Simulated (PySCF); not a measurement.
# C₃H₁₂N₂Si₂: what the fields show

Input file:

```
{"job": {"kind": "uv", "xc": "CAM-B3LYP", "basis": "def2-SVPD", "nstates": 8, "ntriplets": 3}, "charge": 0, "multiplicity": 1}
C      3.064944     0.614569    -0.213940
N      2.027046    -0.351845     0.044852
Si     0.530145     0.105194     0.763050
C     -0.628201     0.985729    -0.476169
Si    -1.886030    -0.443894    -0.323873
N     -3.208535     0.081883     0.653877
C     -0.651611    -1.391485     0.776032
H      3.751983     0.237677    -0.974138
H      3.643357     0.863545     0.683623
H      2.603149     1.527774    -0.581797
H      2.412497    -1.243587     0.317376
H      0.632785     0.803786     2.056820
H     -0.213620     1.097249    -1.473794
H     -0.993891     1.960534    -0.168923
H     -2.243876    -1.104525    -1.590692
H     -3.807888    -0.623328     1.050892
H     -3.770394     0.847104     0.317682
H     -0.248384    -2.288344     0.316455
H     -1.023280    -1.668784     1.756547
```

Launched as:

```sh
OMP_NUM_THREADS=1 python probes_run.py task.json out
```

Geometry: GFN2-xTB.

Method: CAM-B3LYP/def2-SVPD, SCF density, gas phase in PySCF.

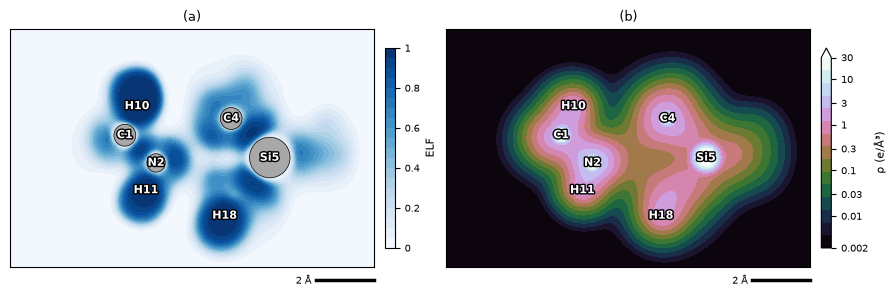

Figure 1. (a) electron localisation function; (b) electron density on the plane of atoms N2, C1 and H10. Grey discs cover the atomic cores in the ELF map.

Read the bonding off the picture.

The section cuts through C, N, Si and H sites.
C–N (1.44 Å): the density is about 1.9 e/Å³ at the midpoint; the ELF peaks at about 0.95 between the atoms: a shared electron pair.
C–Si (1.91 Å): the density is about 0.91 e/Å³ at the midpoint; the ELF peaks at about 0.95 between the atoms; localised, covalent bonding.
N–H (1.01 Å): ρ at the midpoint is about 2.8 e/Å³; the ELF climbs to about 1 towards the hydrogen, as it does in any bond to H: a covalent bond by its length.
C–H (1.09 Å): the density is about 2 e/Å³ at the midpoint; the ELF climbs to about 1 towards the hydrogen: an ordinary covalent bond to hydrogen.

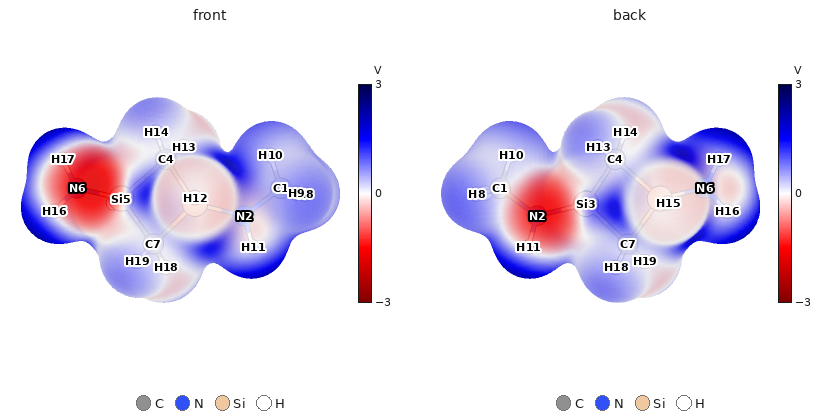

Figure 2. The electrostatic potential painted on the density surface at 0.004 e/bohr³, seen from the front and from behind; the colour scale runs from red (negative) to blue (positive).

Which sites attract a positive test charge, and which a negative one?

A positive charge is drawn to the negative regions and a negative charge to the positive ones. The most negative region (about −1.7 V) lies over N6, the most positive (about +2.1 V) over Si3, H11, H16 and H17. N6 is a likely acceptor of a hydrogen bond.

Cost: the TDDFT CAM-B3LYP/def2-SVPD run behind this (19 atoms in its input) took 2.1 min on one thread of Arm Neoverse N1, with a peak memory of 1.1 GiB. The host was shared, so the time is rough.
